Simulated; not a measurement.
# AlH5OSn: energy of protonation at one site in Python

The task is the energy of protonation at one site, for AlH5OSn. SMILES: [OH][SnH2][AlH2].

All numbers are computed with the Python package of the program. Level of theory: B3LYP/def2-SVP.

### 1 The system

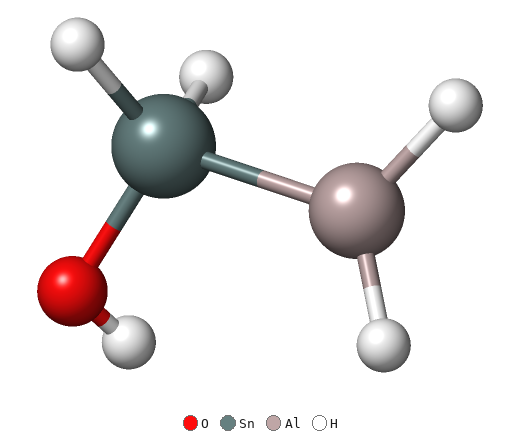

The structure that the script starts from, seen from a chosen angle (oxygen red, tin teal, aluminium light grey, hydrogen white).

No structure file is read: the coordinates are typed or built in the script.

### 2 The code

Input file alh5osn_pa.py:

```python
# -*- coding: utf-8 -*-
"""Proton affinity of AlH5OSn at one site."""

from dataclasses import dataclass
import warnings

import dft as az
import numpy as np


@dataclass(frozen=True)
class RunConfig:
    basis: str = "def2-SVP"
    functional: str = "b3lyp"
    net_charge: int = 1
    fmax: float = 0.01


settings = RunConfig()

warnings.simplefilter("ignore", az.DeckWarning)

geometry_ang = [
    ("O", [-2.0395, 0.4624, -0.6041]),
    ("Sn", [-0.2202, 0.9531, -0.1471]),
    ("Al", [1.003, -1.2314, 0.6253]),
    ("H", [-1.9347, -0.2335, -1.2594]),
    ("H", [0.5958, 1.6118, -1.567]),
    ("H", [-0.2052, 2.1498, 1.1474]),
    ("H", [0.2849, -2.6252, 0.6768]),
    ("H", [2.608, -1.1442, 1.0722]),
]
mol = az.Crystal.molecule()
for symbol, xyz in geometry_ang:
    mol = mol.atom(symbol, xyz)

base = mol.calculation().basis(gaussian=settings.basis).functional(settings.functional)
symbols = [site.symbol for site in mol.cartesian_sites]
start = np.array([site.position_ang for site in mol.cartesian_sites], dtype=float)
r = base.relax(force_tolerance=0.01).run(threads=1, backend="cpu").report
end = np.array(r["positions_ang"])

# start the new hydrogen opposite the existing bonds
away = sum((end[0] - end[j]) / np.linalg.norm(end[0] - end[j]) for j in [1, 3]) + np.array([0.15, 0.1, -0.2])
proton = end[0] + 1.0 * away / np.linalg.norm(away)
acid = az.Crystal.molecule()
for symbol, place in zip(symbols, end):
    acid = acid.atom(symbol, place.tolist())
acid = acid.atom("H", proton.tolist())
protonated = (
    acid.calculation()
    .basis(gaussian=settings.basis)
    .functional(settings.functional)
    .charge(settings.net_charge)
    .relax(force_tolerance=settings.fmax, max_steps=80)
)
after = protonated.run(threads=1, backend="cpu").report
xyz = np.array(after["positions_ang"])
reach = np.linalg.norm(xyz[:-1] - xyz[-1], axis=1)
print(f"base {r['free_energy_ev']:.5f} eV, protonated {after['free_energy_ev']:.5f} eV")
print(f"the proton ends {reach.min():.3f} A from {symbols[reach.argmin()]}{reach.argmin()}")
print(f"electronic proton affinity {23.060548 * (r['free_energy_ev'] - after['free_energy_ev']):.1f} kcal/mol")
```

### 3 The input behind the calls

The engine receives this input (first run):

```yaml
crystal:
  periodic: [false, false, false]
  atoms:
    - { symbol: O, position_ang: [-2.0395, 0.4624, -0.6041] }
    - { symbol: Sn, position_ang: [-0.2202, 0.9531, -0.1471] }
    - { symbol: Al, position_ang: [1.003, -1.2314, 0.6253] }
    - { symbol: H, position_ang: [-1.9347, -0.2335, -1.2594] }
    - { symbol: H, position_ang: [0.5958, 1.6118, -1.567] }
    - { symbol: H, position_ang: [-0.2052, 2.1498, 1.1474] }
    - { symbol: H, position_ang: [0.2849, -2.6252, 0.6768] }
    - { symbol: H, position_ang: [2.608, -1.1442, 1.0722] }
basis:
  gaussian:
    orbitals: def2-SVP
hamiltonian:
  xc: b3lyp
relax:
  f_tol: 0.01
```

### 4 Launch

Started as:

```
$ python alh5osn_pa.py
```

The log of the run:

```text
base -14555.05606 eV, protonated -14564.90876 eV
the proton ends 0.972 A from O0
electronic proton affinity 227.2 kcal/mol
```

Run time: 2.6 min. Hardware: 1 thread of Arm Neoverse V1, shared host; peak memory 0.26 GiB.

### 5 Inputs of later runs

The engine's inputs for the other runs:

Run 2, against run 1:

```diff
@@ -4,8 +4,9 @@
-    - { symbol: O, position_ang: [-2.0395, 0.4624, -0.6041] }
-    - { symbol: Sn, position_ang: [-0.2202, 0.9531, -0.1471] }
-    - { symbol: Al, position_ang: [1.003, -1.2314, 0.6253] }
-    - { symbol: H, position_ang: [-1.9347, -0.2335, -1.2594] }
-    - { symbol: H, position_ang: [0.5958, 1.6118, -1.567] }
-    - { symbol: H, position_ang: [-0.2052, 2.1498, 1.1474] }
-    - { symbol: H, position_ang: [0.2849, -2.6252, 0.6768] }
-    - { symbol: H, position_ang: [2.608, -1.1442, 1.0722] }
+    - { symbol: O, position_ang: [-2.052808768150092, 0.5528844521913158, -0.44259118654919877] }
+    - { symbol: Sn, position_ang: [-0.08549172790205255, 0.9539486357970031, -0.21074609351794832] }
+    - { symbol: Al, position_ang: [1.1306131491069555, -1.2817486687291009, 0.6451107656242907] }
+    - { symbol: H, position_ang: [-2.1921273356345945, -0.21387277497055757, -1.015566819521257] }
+    - { symbol: H, position_ang: [0.4970398389181057, 1.5840554069173238, -1.7204011580348544] }
+    - { symbol: H, position_ang: [-0.1580408678022719, 2.2609292247126906, 0.9088578267869553] }
+    - { symbol: H, position_ang: [0.5821515746351801, -2.686002521769584, 0.14400679674629027] }
+    - { symbol: H, position_ang: [2.37076413682877, -1.2273937541490898, 1.6354298684657225] }
+    - { symbol: H, position_ang: [-2.7252655665704935, 1.2401029780066348, -0.16775932516045144] }
@@ -16,0 +18 @@
+total_charge: 1.0
@@ -18,0 +21 @@
+  max_steps: 80
```

### 6 What the script built

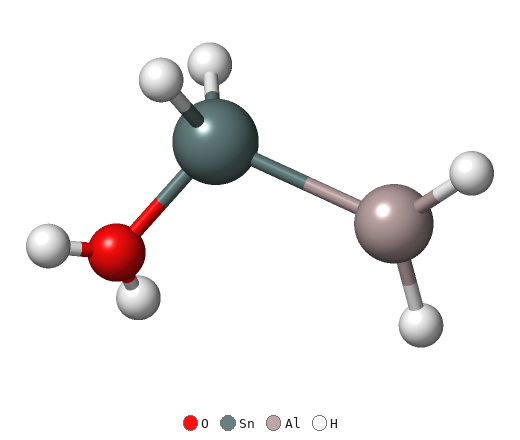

The system of run 2 as the script built it (9 atoms; oxygen red, tin teal, aluminium light grey, hydrogen white).

### 7 The engine's runs

From the records of these 2 runs:

| run | system | energy (eV) | SCF cycles in all | CPU time (s) |
| --- | --- | --- | --- | --- |
| 1 | AlH5OSn | -14555.0561 | 157 | 82 |
| 2 | AlH6OSn, charge +1 | -14564.9088 | 134 | 72 |

Totals carry meaning only in balanced differences at one level of theory.

### 8 Path of the relaxation of run 1

The steps of the relaxation:

| step | E - E(step 1) (eV) | largest force component (eV/Å) |
| --- | --- | --- |
| 1 | 0.0000 | 2.1801 |
| 2 | -0.2219 | 0.6649 |
| 3 | -0.2429 | 0.2644 |
| 4 | -0.2459 | 0.1836 |
| 5 | -0.2480 | 0.0581 |
| 6 | -0.2501 | 0.0175 |
| 7 | -0.2476 | 0.2570 |
| 8 | -0.2502 | 0.0533 |
| 9 | -0.2517 | 0.0172 |
| 10 | -0.2515 | 0.1137 |
| 11 | -0.2525 | 0.0360 |
| 12 | -0.2519 | 0.1061 |
| 13 | -0.2530 | 0.0276 |
| 14 | -0.2533 | 0.0278 |
| 15 | -0.2537 | 0.0414 |
| 16 | -0.2539 | 0.0512 |
| 17 | -0.2541 | 0.0429 |
| 18 | -0.2543 | 0.0179 |
| 19 | -0.2543 | 0.0262 |
| 20 | -0.2544 | 0.0121 |
| 21 | -0.2544 | 0.0102 |
| 22 | -0.2544 | 0.0073 |

Step 1 is the start. Steps 7, 10, 12 were tried and not accepted.

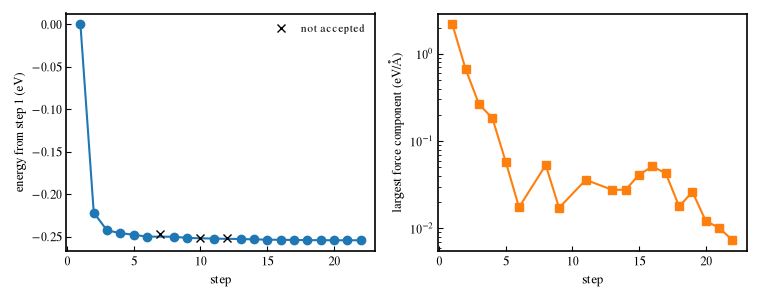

Energy and largest force along the relaxation.

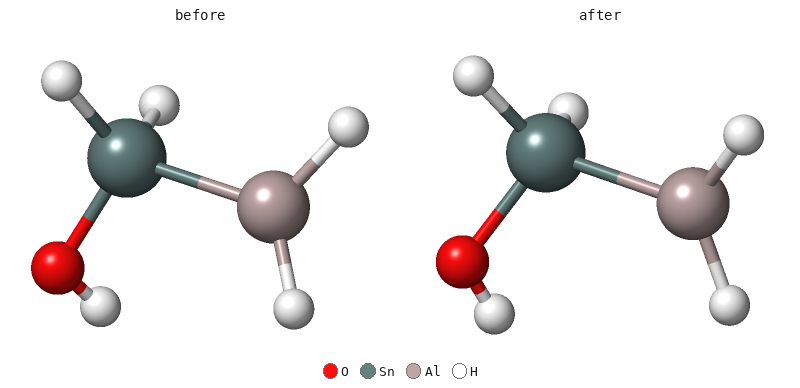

The structure before (left) and after (right) the relaxation, drawn at the same scale.

Before: Bond lengths: O1–Sn2 1.939 Å, Sn2–Al3 2.620 Å, O1–H4 0.962 Å, Sn2–H5 1.765 Å, Sn2–H6 1.763 Å, Al3–H7 1.569 Å, Al3–H8 1.668 Å. Angles: O1–Sn2–Al3 107.2°, O1–Sn2–H5 109.8°, O1–Sn2–H6 110.7°, Al3–Sn2–H5 109.4°, Al3–Sn2–H6 110.2°, H5–Sn2–H6 109.5°, Sn2–O1–H4 104.0°, Sn2–Al3–H7 122.5°, Sn2–Al3–H8 119.0°, H7–Al3–H8 118.6°.

After: Bond lengths: O1–Sn2 2.021 Å, Sn2–Al3 2.685 Å, O1–H4 0.967 Å, Sn2–H5 1.737 Å, Sn2–H6 1.722 Å, Al3–H7 1.589 Å, Al3–H8 1.588 Å. Angles: O1–Sn2–Al3 108.2°, O1–Sn2–H5 107.4°, O1–Sn2–H6 100.6°, Al3–Sn2–H5 115.3°, Al3–Sn2–H6 116.3°, H5–Sn2–H6 107.7°, Sn2–O1–H4 111.4°, Sn2–Al3–H7 118.6°, Sn2–Al3–H8 121.6°, H7–Al3–H8 119.8°.

### 9 The relaxation of run 2, step by step

Relaxation path:

| step | energy from step 1 (eV) | largest force component (eV/Å) |
| --- | --- | --- |
| 1 | 0.0000 | 3.8141 |
| 2 | -0.6301 | 0.8285 |
| 3 | -0.7095 | 1.0923 |
| 4 | -0.7693 | 1.0368 |
| 5 | -0.7939 | 0.3388 |
| 6 | -0.7934 | 0.2936 |
| 7 | -0.8020 | 0.0616 |
| 8 | -0.8041 | 0.0290 |
| 9 | -0.8023 | 0.3167 |
| 10 | -0.8041 | 0.0423 |
| 11 | -0.8045 | 0.0051 |
| 12 | -0.8050 | 0.0445 |
| 13 | -0.8049 | 0.0381 |
| 14 | -0.8052 | 0.0116 |
| 15 | -0.8052 | 0.0161 |
| 16 | -0.8053 | 0.0110 |
| 17 | -0.8053 | 0.0086 |

Step 1 is the start. Steps 6, 9, 10, 13 were tried and not accepted.

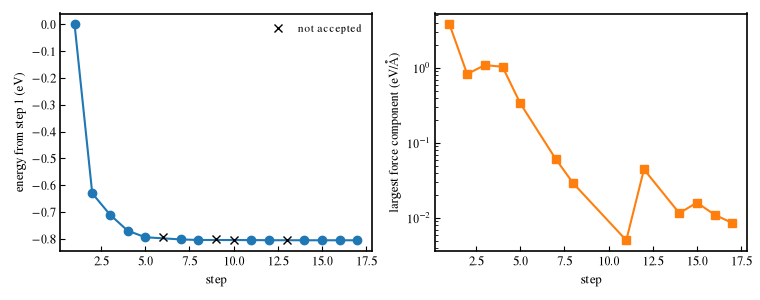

Energy and largest force along the relaxation.

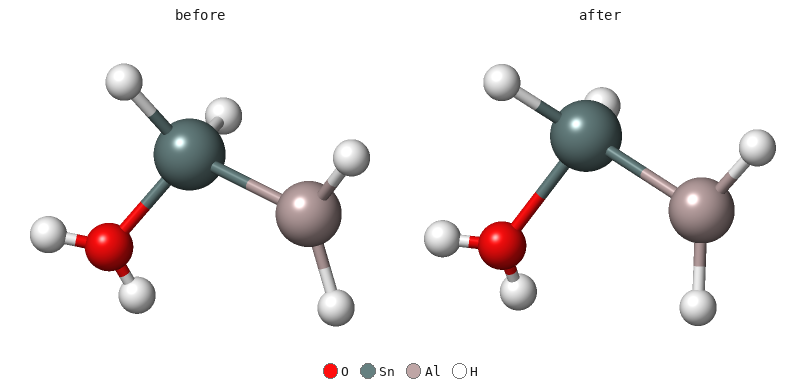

The structure before (left) and after (right) the relaxation, drawn at the same scale.

Before: Bond lengths: O1–Sn2 2.021 Å, Sn2–Al3 2.685 Å, O1–H4 0.967 Å, Sn2–H5 1.737 Å, Sn2–H6 1.722 Å, Al3–H7 1.589 Å, Al3–H8 1.588 Å, O1–H9 1.000 Å. Angles: O1–Sn2–Al3 108.2°, O1–Sn2–H5 107.4°, O1–Sn2–H6 100.6°, Al3–Sn2–H5 115.3°, Al3–Sn2–H6 116.3°, H5–Sn2–H6 107.7°, Sn2–O1–H4 111.4°, Sn2–O1–H9 119.1°, H4–O1–H9 127.6°, Sn2–Al3–H7 118.6°, Sn2–Al3–H8 121.6°, H7–Al3–H8 119.8°.

After: Bond lengths: O1–Sn2 2.294 Å, Sn2–Al3 2.740 Å, O1–H4 0.972 Å, Sn2–H5 1.719 Å, Sn2–H6 1.718 Å, Al3–H7 1.571 Å, Al3–H8 1.568 Å, O1–H9 0.972 Å. Angles: O1–Sn2–Al3 101.3°, O1–Sn2–H5 95.2°, O1–Sn2–H6 89.9°, Al3–Sn2–H5 125.2°, Al3–Sn2–H6 123.9°, H5–Sn2–H6 107.8°, Sn2–O1–H4 124.5°, Sn2–O1–H9 121.2°, H4–O1–H9 107.5°, Sn2–Al3–H7 112.7°, Sn2–Al3–H8 113.7°, H7–Al3–H8 133.5°.

### 10 Summary of results

```
                             quantity           value
           electronic proton affinity  227.2 kcal/mol
                        runs compared               2
     moves of the relaxation of run 1              18
               energy gained in run 1        0.254 eV
last largest force component of run 1     0.0073 eV/Å
     moves of the relaxation of run 2              12
               energy gained in run 2        0.805 eV
last largest force component of run 2     0.0086 eV/Å
```

What this shows: Run 1: After 18 moves the largest shift is 0.617 Å, of atom 8 (H). Run 2: The relaxation took 12 moves; the largest shift is 0.458 Å, of atom 7 (H). What to keep in mind:
- The proton is put on one chosen atom, which needn't be the most basic site, so the molecule's proton affinity can be higher; the ends are stationary points, not checked by frequencies, and zero-point and thermal terms count only where printed.
- def2 sets replace the cores of elements past krypton by effective core potentials.
- b3lyp holds the VWN-RPA fit, as in Gaussian; the form of ORCA and Turbomole is b3lyp5.
